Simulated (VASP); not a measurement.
# YS: accuracy against cost in the SCF solver and precision settings, part 2 of 3

A convergence test on YS: the SCF solver and precision settings. The series runs use PBEsol. The start is a cell from a database of measured crystal structures.

VASP 6.6.1; PBEsol; plane waves and PAW (Y_sv, S).

Still holding for the runs below: This run has no spin polarisation. Its electron count is odd, so without a moment it is a metal by construction. The k-mesh is coarse for a metal.

So far. Step 4 (SCF solver: ALGO = VeryFast): Against the first of the series the energy stays within 0.01 meV an atom; the pressure moves by -0.02 GPa, after 25 cycles in 17 s. Step 5 (SCF solver: ALGO = All): Against the first of the series the energy stays within 0.01 meV an atom; the pressure moves by -0.01 GPa, after 21 cycles in 18 s.

## 6. SCF solver: ALGO = Damped

Contents of INCAR:

```
SYSTEM = YS
PREC = Accurate
ENCUT = 400
EDIFF = 1E-06
NELM = 100
ISMEAR = -1
SIGMA = 0.05
LREAL = .FALSE.
ALGO = Damped
GGA = PS
NBANDS = 14
LASPH = .TRUE.
LORBIT = 11
LWAVE = .FALSE.
LCHARG = .FALSE.
KPAR = 2
ISIF = 2
```

Contents of POSCAR:

```
YS
1.0
    0.0000000000      2.7436500000      2.7436500000
    2.7436500000      0.0000000000      2.7436500000
    2.7436500000      2.7436500000      0.0000000000
Y S
1 1
Direct
    0.5000000000      0.5000000000      0.5000000000
    0.0000000000      0.0000000000      0.0000000000
```

Contents of KPOINTS:

```
Automatic mesh
0
Gamma
7 7 7
0 0 0
```

PAW data sets: Y_sv and S (PBE family, release 64).

Started as:

```console
mpirun -np 2 vasp_std
```

The log of the run:

```text
[... set-up lines as in an earlier step ...]
 entering main loop
       N       E                     dE             d eps       ncg     rms           ort
DAV:   1     0.704473478884E+02    0.70447E+02   -0.74239E+03   280   0.974E+02
DAV:   2    -0.429931614677E+01   -0.74747E+02   -0.70089E+02   280   0.223E+02
DAV:   3    -0.143333304338E+02   -0.10034E+02   -0.93334E+01   280   0.655E+01
DAV:   4    -0.159006568836E+02   -0.15673E+01   -0.15369E+01   280   0.255E+01
[...]
DMP:  98    -0.154643792038E+02   -0.16598E-05   -0.15769E-05   280   0.240E-05   0.405E-05
DMP:  99    -0.154643807707E+02   -0.15669E-05   -0.14853E-05   280   0.225E-05   0.382E-05
DMP: 100    -0.154643822469E+02   -0.14763E-05   -0.13983E-05   280   0.212E-05   0.360E-05
 final diagonalization occupied
 -----------------------------------------------------------------------------
|                                                                             |
|           W    W    AA    RRRRR   N    N  II  N    N   GGGG   !!!           |
|           W    W   A  A   R    R  NN   N  II  NN   N  G    G  !!!           |
|           W    W  A    A  R    R  N N  N  II  N N  N  G       !!!           |
|           W WW W  AAAAAA  RRRRR   N  N N  II  N  N N  G  GGG   !            |
|           WW  WW  A    A  R   R   N   NN  II  N   NN  G    G                |
|           W    W  A    A  R    R  N    N  II  N    N   GGGG   !!!           |
|                                                                             |
|     The electronic self-consistency was not achieved in the given           |
|     number of steps (NELM). The forces and other quantities evaluated       |
|     might not be reliable so examine the results carefully. If you find     |
|     spurious results, we suggest increasing NELM, if you were close to      |
|     convergence or switching to a different ALGO or adjusting the           |
|     density mixing parameters otherwise.                                    |
|                                                                             |
 -----------------------------------------------------------------------------

   1 F= -.15464382E+02 E0= -.15459861E+02  d E =-.904219E-02
```

Wall time 52 s (2 MPI ranks of AMD EPYC 7R43, shared host); peak memory 0.26 GiB.

Parts of OUTCAR (step 6):

```text
 k-point     1 :       0.0000    0.0000    0.0000
  band No.  band energies     occupation
    ...
      7       3.3452      2.00000
      8       3.3452      2.00000
      9       6.5441      1.99742
     10       6.5441      1.99742
     11       6.5441      1.99742
     12       7.3895      0.00007
     13       7.3895      0.00007
     14       7.9957      0.00000

  Total       -0.3878554     -0.3878554     -0.3878554      0.0000000      0.0000000      0.0000000
  in kB      -15.0440338    -15.0440338    -15.0440338      0.0000000      0.0000000      0.0000000
  external PRESSURE =     -15.0440338 kB  Pullay stress =       0.0000000 kB

 POSITION                                       TOTAL-FORCE (eV/Angst)
 -----------------------------------------------------------------------------------
      2.74365      2.74365      2.74365        -0.000000     -0.000000     -0.000000
      0.00000      0.00000      0.00000         0.000000      0.000000      0.000000
 -----------------------------------------------------------------------------------
    total drift:                                0.000000      0.000000      0.000000

  FREE ENERGIE OF THE ION-ELECTRON SYSTEM (eV)
  ---------------------------------------------------
  free  energy   TOTEN  =       -15.4643822469 eV

  energy  without entropy=      -15.4553400598  energy(sigma->0) =      -15.45986115

[... 8 parts as in an earlier step ...]

[... 11 further parts left out ...]
[key lines of the parts left out:]
E-fermi :   6.8767
```

EDIFF was not reached within NELM cycles, so the run counts as unconverged.

## 7. SCF solver: AMIX = 0.1, BMIX = 0.01

INCAR: that of step 6 with these lines changed.

```diff
@@ -8,3 +8,3 @@
 LREAL = .FALSE.
-ALGO = Damped
+ALGO = Normal
 GGA = PS
@@ -17 +17,3 @@
 ISIF = 2
+AMIX = 0.1
+BMIX = 0.01
```

POSCAR is that of step 6.

KPOINTS is that of step 6.

Started as:

```console
mpirun -np 2 vasp_std
```

The log of the run:

```text
[... set-up lines as in an earlier step ...]
 entering main loop
       N       E                     dE             d eps       ncg     rms          rms(c)
[... 5 cycles as in an earlier step ...]
DAV:   6    -0.159166219974E+02    0.30476E+00   -0.12447E-01   660   0.224E+00    0.252E+01
DAV:   7    -0.156192683291E+02    0.29735E+00   -0.33554E+00   690   0.114E+01    0.153E+01
DAV:   8    -0.157380365666E+02   -0.11877E+00   -0.27568E+00   652   0.965E+00    0.325E+00
DAV:   9    -0.154644734489E+02    0.27356E+00   -0.97015E-01   634   0.597E+00    0.107E+00
[...]
DAV:  14    -0.154644072870E+02    0.14953E-04   -0.37286E-05   698   0.489E-02    0.270E-02
DAV:  15    -0.154644094509E+02   -0.21639E-05   -0.10093E-05   680   0.280E-02    0.226E-02
DAV:  16    -0.154644096045E+02   -0.15364E-06   -0.78187E-07   342   0.737E-03
   1 F= -.15464410E+02 E0= -.15459881E+02  d E =-.905787E-02
```

Run time: 11 s. Hardware: 2 MPI ranks; peak memory 0.27 GiB; 20 s of CPU time.

Parts of OUTCAR (step 7):

```text
  Total       -0.3851046     -0.3851046     -0.3851046      0.0000000      0.0000000      0.0000000
  in kB      -14.9373360    -14.9373360    -14.9373360      0.0000000      0.0000000      0.0000000
  external PRESSURE =     -14.9373360 kB  Pullay stress =       0.0000000 kB

  FREE ENERGIE OF THE ION-ELECTRON SYSTEM (eV)
  ---------------------------------------------------
  free  energy   TOTEN  =       -15.4644096045 eV

  energy  without entropy=      -15.4553517307  energy(sigma->0) =      -15.45988067

[... 3 parts as in an earlier step ...]

[... 1 further part left out ...]
[key lines of the parts left out:]
E-fermi :   6.8765
```

Against the first of the series the energy stays within 0.01 meV an atom; the pressure moves by -0.02 GPa, after 16 cycles in 11 s.

## 8. SCF solver: AMIX = 0.8

INCAR: that of step 7 with these lines changed.

```diff
@@ -17,3 +17,2 @@
 ISIF = 2
-AMIX = 0.1
-BMIX = 0.01
+AMIX = 0.8
```

POSCAR is that of step 7.

KPOINTS is that of step 7.

Started as:

```console
mpirun -np 2 vasp_std
```

The log of the run:

```text
[... set-up lines as in an earlier step ...]
 entering main loop
       N       E                     dE             d eps       ncg     rms          rms(c)
[... 5 cycles as in an earlier step ...]
DAV:   6    -0.156872254648E+02    0.53415E+00   -0.54227E+00   690   0.147E+01    0.213E+01
DAV:   7    -0.155073771398E+02    0.17985E+00   -0.16553E+00   666   0.780E+00    0.862E+00
DAV:   8    -0.154655643767E+02    0.41813E-01   -0.19670E-01   644   0.271E+00    0.120E+00
DAV:   9    -0.154643363511E+02    0.12280E-02   -0.13819E-02   730   0.765E-01    0.313E-01
DAV:  10    -0.154644016774E+02   -0.65326E-04   -0.63716E-04   670   0.190E-01    0.997E-02
DAV:  11    -0.154644068944E+02   -0.52170E-05   -0.29944E-05   726   0.361E-02    0.264E-02
DAV:  12    -0.154644093440E+02   -0.24496E-05   -0.50559E-06   844   0.142E-02    0.651E-03
DAV:  13    -0.154644096945E+02   -0.35047E-06   -0.33128E-07   352   0.348E-03
   1 F= -.15464410E+02 E0= -.15459881E+02  d E =-.905809E-02
```

Run time: 8.8 s. Hardware: 2 MPI ranks; peak memory 0.26 GiB; 16 s of CPU time.

Parts of OUTCAR (step 8):

```text
  Total       -0.3841330     -0.3841330     -0.3841330     -0.0000000     -0.0000000     -0.0000000
  in kB      -14.8996487    -14.8996487    -14.8996487     -0.0000000     -0.0000000     -0.0000000
  external PRESSURE =     -14.8996487 kB  Pullay stress =       0.0000000 kB

  FREE ENERGIE OF THE ION-ELECTRON SYSTEM (eV)
  ---------------------------------------------------
  free  energy   TOTEN  =       -15.4644096945 eV

  energy  without entropy=      -15.4553516042  energy(sigma->0) =      -15.45988065

[... 3 parts as in an earlier step ...]

[... 1 further part left out ...]
[key lines of the parts left out:]
E-fermi :   6.8765
```

Against the first of the series the energy stays within 0.01 meV an atom; the pressure moves by -0.01 GPa, after 13 cycles in 8.8 s.

## 9. SCF solver: IMIX = 1, AMIX = 0.2

INCAR: that of step 8 with these lines changed.

```diff
@@ -17,2 +17,3 @@
 ISIF = 2
-AMIX = 0.8
+IMIX = 1
+AMIX = 0.2
```

POSCAR is that of step 8.

KPOINTS is that of step 8.

Started as:

```console
mpirun -np 2 vasp_std
```

The log of the run:

```text
[... set-up lines as in an earlier step ...]
 entering main loop
       N       E                     dE             d eps       ncg     rms          rms(c)
[... 5 cycles as in an earlier step ...]
DAV:   6    -0.157767623525E+02    0.44462E+00   -0.30814E-01   646   0.351E+00    0.232E+01
DAV:   7    -0.155975873136E+02    0.17918E+00   -0.16199E-01   756   0.258E+00    0.199E+01
DAV:   8    -0.155249736209E+02    0.72614E-01   -0.53633E-02   788   0.151E+00    0.166E+01
DAV:   9    -0.154936669363E+02    0.31307E-01   -0.20915E-02   788   0.942E-01    0.138E+01
[...]
DAV:  22    -0.154644067633E+02    0.67860E-05   -0.64027E-06   870   0.195E-02    0.794E-01
DAV:  23    -0.154644041738E+02    0.25895E-05   -0.40401E-06   842   0.157E-02    0.632E-01
DAV:  24    -0.154644036678E+02    0.50603E-06   -0.24614E-06   726   0.128E-02
   1 F= -.15464404E+02 E0= -.15459874E+02  d E =-.905994E-02
```

The job ended after 17 s (2 MPI ranks; peak memory 0.26 GiB; 34 s of CPU time).

OUTCAR, selected parts (step 9):

```text
  Total       -0.3819853     -0.3819853     -0.3819853     -0.0000000      0.0000000      0.0000000
  in kB      -14.8163459    -14.8163459    -14.8163459     -0.0000000      0.0000000      0.0000000
  external PRESSURE =     -14.8163459 kB  Pullay stress =       0.0000000 kB

 POSITION                                       TOTAL-FORCE (eV/Angst)
 -----------------------------------------------------------------------------------
      2.74365      2.74365      2.74365        -0.000000      0.000000     -0.000000
      0.00000      0.00000      0.00000         0.000000     -0.000000      0.000000
 -----------------------------------------------------------------------------------
    total drift:                                0.000000      0.000000      0.000000

  FREE ENERGIE OF THE ION-ELECTRON SYSTEM (eV)
  ---------------------------------------------------
  free  energy   TOTEN  =       -15.4644036678 eV

  energy  without entropy=      -15.4553437237  energy(sigma->0) =      -15.45987370

[... 2 parts as in an earlier step ...]

[... 1 further part left out ...]
[key lines of the parts left out:]
E-fermi :   6.8772
```

Against the first of the series the energy stays within 0.01 meV an atom and the pressure within 0.01 GPa, after 24 cycles in 17 s.

## 10. The SCF solver series as a table

This step: convergence of PBEsol results with the solver; plane waves and PAW (VASP 6.6.1).

Derived from the runs above.

Differences are taken from the run with ALGO = Normal. Results of the series, by row:

| setting | status | energy less the reference (meV/atom) | pressure (GPa) | SCF cycles | wall time (s) |
| --- | --- | --- | --- | --- | --- |
| ALGO = Normal | converged | 0 | -1.477 | 13 | 9.8 |
| ALGO = Fast | converged | -2.80e-4 | -1.507 | 18 | 14.4 |
| ALGO = VeryFast | converged | 7.10e-4 | -1.494 | 25 | 16.6 |
| ALGO = All | converged | 5.55e-4 | -1.491 | 21 | 18.2 |
| ALGO = Damped | not_converged | - | - | - | 52 |
| AMIX = 0.1, BMIX = 0.01 | converged | 2.30e-4 | -1.494 | 16 | 10.8 |
| AMIX = 0.8 | converged | 2.40e-4 | -1.49 | 13 | 8.8 |
| IMIX = 1, AMIX = 0.2 | converged | 0.003715 | -1.482 | 24 | 17.4 |

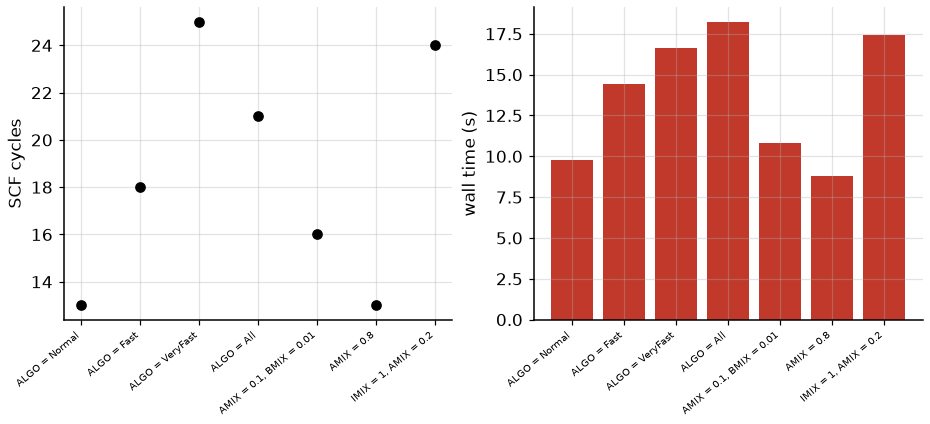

The SCF cycles and the wall time by setting.

## 11. Precision settings: PREC = Low

This step: PBEsol; plane waves and PAW (Y_sv, S) (VASP 6.6.1).

PREC sets the FFT grids, and LREAL, ADDGRID and LASPH trade speed for accuracy.

INCAR: that of step 9 with these lines changed.

```diff
@@ -1,3 +1,3 @@
 SYSTEM = YS
-PREC = Accurate
+PREC = Low
 ENCUT = 400
@@ -17,3 +17 @@
 ISIF = 2
-IMIX = 1
-AMIX = 0.2
```

POSCAR is that of step 9.

KPOINTS is that of step 9.

Started as:

```console
mpirun -np 2 vasp_std
```

The log of the run:

```text
[... set-up lines as in an earlier step ...]
 entering main loop
       N       E                     dE             d eps       ncg     rms          rms(c)
DAV:   1     0.509267895142E+02    0.50927E+02   -0.69571E+03   560   0.898E+02
DAV:   2    -0.128262218809E+02   -0.63753E+02   -0.60171E+02   762   0.207E+02
DAV:   3    -0.161360377558E+02   -0.33098E+01   -0.32892E+01   852   0.368E+01
DAV:   4    -0.162193231937E+02   -0.83285E-01   -0.83269E-01   662   0.545E+00
DAV:   5    -0.162214888764E+02   -0.21657E-02   -0.21656E-02   782   0.667E-01    0.269E+01
DAV:   6    -0.155308515607E+02    0.69064E+00   -0.12414E+00   646   0.702E+00    0.197E+01
DAV:   7    -0.154769440630E+02    0.53907E-01   -0.49402E-01   818   0.458E+00    0.605E+00
DAV:   8    -0.154653600093E+02    0.11584E-01   -0.95103E-02   674   0.204E+00    0.466E-01
DAV:   9    -0.154646223478E+02    0.73766E-03   -0.66872E-03   620   0.561E-01    0.202E-01
DAV:  10    -0.154645858042E+02    0.36544E-04   -0.27258E-04   728   0.150E-01    0.127E-01
DAV:  11    -0.154645871264E+02   -0.13222E-05   -0.17731E-04   674   0.986E-02    0.935E-02
DAV:  12    -0.154645802397E+02    0.68867E-05   -0.25446E-05   650   0.401E-02    0.287E-02
DAV:  13    -0.154645802922E+02   -0.52470E-07   -0.21360E-06   582   0.118E-02
   1 F= -.15464580E+02 E0= -.15460051E+02  d E =-.905790E-02
```

The job ended after 5.4 s (2 MPI ranks; peak memory 0.16 GiB; 9.8 s of CPU time).

OUTCAR, selected parts (step 11):

```text
   NELECT =      17.0000    total number of electrons

 E-fermi :   6.8763

 k-point     1 :       0.0000    0.0000    0.0000
  band No.  band energies     occupation
    ...
      7       3.3445      2.00000
      8       3.3445      2.00000
      9       6.5439      1.99741
     10       6.5439      1.99741
     11       6.5439      1.99741
     12       7.3893      0.00007
     13       7.3893      0.00007
     14       7.9956      0.00000

  Total       -0.3762564     -0.3762564     -0.3762564      0.0000000      0.0000000      0.0000000
  in kB      -14.5941367    -14.5941367    -14.5941367      0.0000000      0.0000000      0.0000000
  external PRESSURE =     -14.5941367 kB  Pullay stress =       0.0000000 kB

 POSITION                                       TOTAL-FORCE (eV/Angst)
 -----------------------------------------------------------------------------------
      2.74365      2.74365      2.74365         0.000000      0.000000     -0.000000
      0.00000      0.00000      0.00000        -0.000000     -0.000000      0.000000
 -----------------------------------------------------------------------------------
    total drift:                                0.000000      0.000000      0.000000

  FREE ENERGIE OF THE ION-ELECTRON SYSTEM (eV)
  ---------------------------------------------------
  free  energy   TOTEN  =       -15.4645802922 eV

  energy  without entropy=      -15.4555223900  energy(sigma->0) =      -15.46005134

[... 7 parts as in an earlier step ...]

[... 10 further parts left out ...]
```

This step gave:

```
electronic steps : 13
Fermi energy     : 6.876 eV
pressure         : -1.459 GPa
```

The series starts at -7.7300 eV an atom and -1.46 GPa, after 13 cycles in 5.4 s.

## 12. Precision settings: PREC = Medium

INCAR: that of step 11 with these lines changed.

```diff
@@ -1,3 +1,3 @@
 SYSTEM = YS
-PREC = Low
+PREC = Medium
 ENCUT = 400
```

POSCAR is that of step 11.

KPOINTS is that of step 11.

Started as:

```console
mpirun -np 2 vasp_std
```

The log of the run:

```text
[... set-up lines as in an earlier step ...]
 entering main loop
       N       E                     dE             d eps       ncg     rms          rms(c)
DAV:   1     0.509268696421E+02    0.50927E+02   -0.69571E+03   560   0.898E+02
DAV:   2    -0.128261493042E+02   -0.63753E+02   -0.60171E+02   762   0.207E+02
DAV:   3    -0.161359946495E+02   -0.33098E+01   -0.32892E+01   852   0.368E+01
DAV:   4    -0.162192815460E+02   -0.83287E-01   -0.83271E-01   662   0.545E+00
[...]
DAV:  11    -0.154644806582E+02   -0.13213E-05   -0.17758E-04   674   0.987E-02    0.936E-02
DAV:  12    -0.154644737609E+02    0.68973E-05   -0.25494E-05   650   0.401E-02    0.287E-02
DAV:  13    -0.154644738137E+02   -0.52873E-07   -0.21395E-06   582   0.118E-02
   1 F= -.15464474E+02 E0= -.15459945E+02  d E =-.905783E-02
```

Wall time 5.6 s (2 MPI ranks); peak memory 0.18 GiB; 9.9 s of CPU time.

Parts of OUTCAR (step 12):

```text
  Total       -0.3815301     -0.3815301     -0.3815301     -0.0000000      0.0000000      0.0000000
  in kB      -14.7986894    -14.7986894    -14.7986894     -0.0000000      0.0000000      0.0000000
  external PRESSURE =     -14.7986894 kB  Pullay stress =       0.0000000 kB

 POSITION                                       TOTAL-FORCE (eV/Angst)
 -----------------------------------------------------------------------------------
      2.74365      2.74365      2.74365         0.000000      0.000000      0.000000
      0.00000      0.00000      0.00000         0.000000      0.000000     -0.000000
 -----------------------------------------------------------------------------------
    total drift:                               -0.000000     -0.000000     -0.000000

  FREE ENERGIE OF THE ION-ELECTRON SYSTEM (eV)
  ---------------------------------------------------
  free  energy   TOTEN  =       -15.4644738137 eV

  energy  without entropy=      -15.4554159811  energy(sigma->0) =      -15.45994490

[... 2 parts as in an earlier step ...]

[... 1 further part left out ...]
[key lines of the parts left out:]
E-fermi :   6.8763
```

Against the first of the series the energy moves by +0.05 meV an atom and the pressure by -0.02 GPa, after 13 cycles in 5.6 s.

## 13. Precision settings: PREC = Normal

INCAR: that of step 12 with these lines changed.

```diff
@@ -1,3 +1,3 @@
 SYSTEM = YS
-PREC = Medium
+PREC = Normal
 ENCUT = 400
```

POSCAR is that of step 12.

KPOINTS is that of step 12.

Started as:

```console
mpirun -np 2 vasp_std
```

The log of the run:

```text
[... set-up lines as in an earlier step ...]
 entering main loop
       N       E                     dE             d eps       ncg     rms          rms(c)
DAV:   1     0.509269627753E+02    0.50927E+02   -0.69571E+03   560   0.898E+02
DAV:   2    -0.128260539744E+02   -0.63753E+02   -0.60171E+02   762   0.207E+02
DAV:   3    -0.161359031738E+02   -0.33098E+01   -0.32892E+01   852   0.368E+01
DAV:   4    -0.162191904223E+02   -0.83287E-01   -0.83271E-01   662   0.545E+00
[...]
DAV:  11    -0.154643966653E+02   -0.13178E-05   -0.17759E-04   674   0.987E-02    0.936E-02
DAV:  12    -0.154643897675E+02    0.68978E-05   -0.25496E-05   650   0.401E-02    0.287E-02
DAV:  13    -0.154643898210E+02   -0.53511E-07   -0.21398E-06   582   0.118E-02
   1 F= -.15464390E+02 E0= -.15459861E+02  d E =-.905784E-02
```

The job ended after 5.8 s (2 MPI ranks; peak memory 0.2 GiB).

From OUTCAR (step 13):

```text
  Total       -0.3809520     -0.3809520     -0.3809520      0.0000000      0.0000000      0.0000000
  in kB      -14.7762664    -14.7762664    -14.7762664      0.0000000      0.0000000      0.0000000
  external PRESSURE =     -14.7762664 kB  Pullay stress =       0.0000000 kB

  FREE ENERGIE OF THE ION-ELECTRON SYSTEM (eV)
  ---------------------------------------------------
  free  energy   TOTEN  =       -15.4643898210 eV

  energy  without entropy=      -15.4553319836  energy(sigma->0) =      -15.45986090

[... 3 parts as in an earlier step ...]

[... 1 further part left out ...]
[key lines of the parts left out:]
E-fermi :   6.8763
```

Against the first of the series the energy moves by +0.10 meV an atom and the pressure by -0.02 GPa, after 13 cycles in 5.8 s.

(Continued in part 3 of 3.)

[Lines on the potential files, build, host, timing and source positions are cut from VASP's logs without a mark.]

[Logs are printed without paths, hosts, clocks, repeated set-up lines and the standing remarks that a program may print on its own settings, such as how far it seeks lower states.]

[Hosts, paths, dates, database ids (printed as entryN), source tags and the programs' standing remarks are cut or masked in the printed files.]

[A measured line is paired with the nearest computed mode of its activity, which favours agreement.]

[In band tables of VASP the shares of atoms and orbitals are scaled to a sum of 1 inside the atoms' spheres.]
